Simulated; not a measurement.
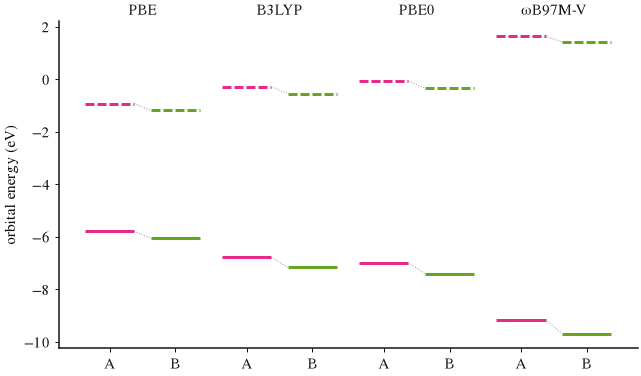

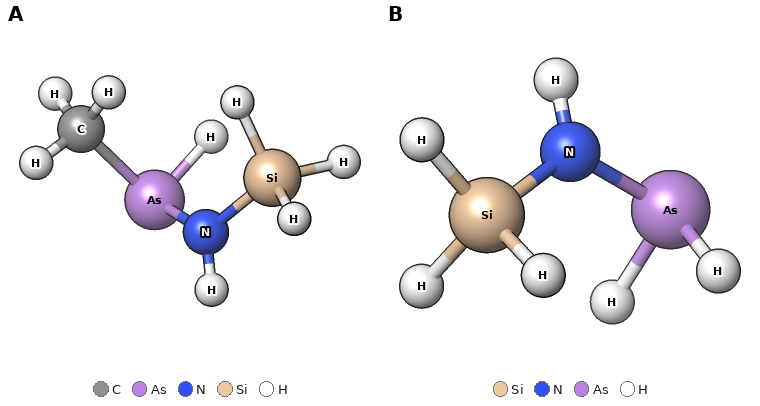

One change: A, CH₈AsNSi (SMILES C[AsH]N[SiH3]), becomes B, SiAsNH₆ (SMILES [SiH3]N[AsH2]). CH₃ on As is replaced by H. HOMO (solid) and LUMO (dashed) computed in def2-TZVPP at PBE0-D4/def2-TZVP geometries, both minima by their frequencies, gas phase. Empty levels above zero depend strongly on the basis.

What does the change do to HOMO and LUMO?

Answer. PBE: the HOMO falls by 0.26 eV, the LUMO falls by 0.26 eV, and the separation goes from 4.87 to 4.86 eV. B3LYP: the HOMO falls by 0.39 eV, the LUMO falls by 0.26 eV, and the separation goes from 6.49 to 6.61 eV. PBE0: the HOMO falls by 0.42 eV, the LUMO falls by 0.26 eV, and the separation goes from 6.91 to 7.07 eV. ωB97M-V: the HOMO falls by 0.52 eV, the LUMO falls by 0.23 eV, and the separation goes from 10.81 to 11.10 eV.

Do the functionals agree on the effect?

Answer. They agree on the direction for both levels; the HOMO shift lies between −0.52 and −0.26 eV and the LUMO shift between −0.26 and −0.23 eV, while the separations themselves differ by up to 6.2 eV between functionals.

Known limits of this run: one conformer of each flexible molecule.
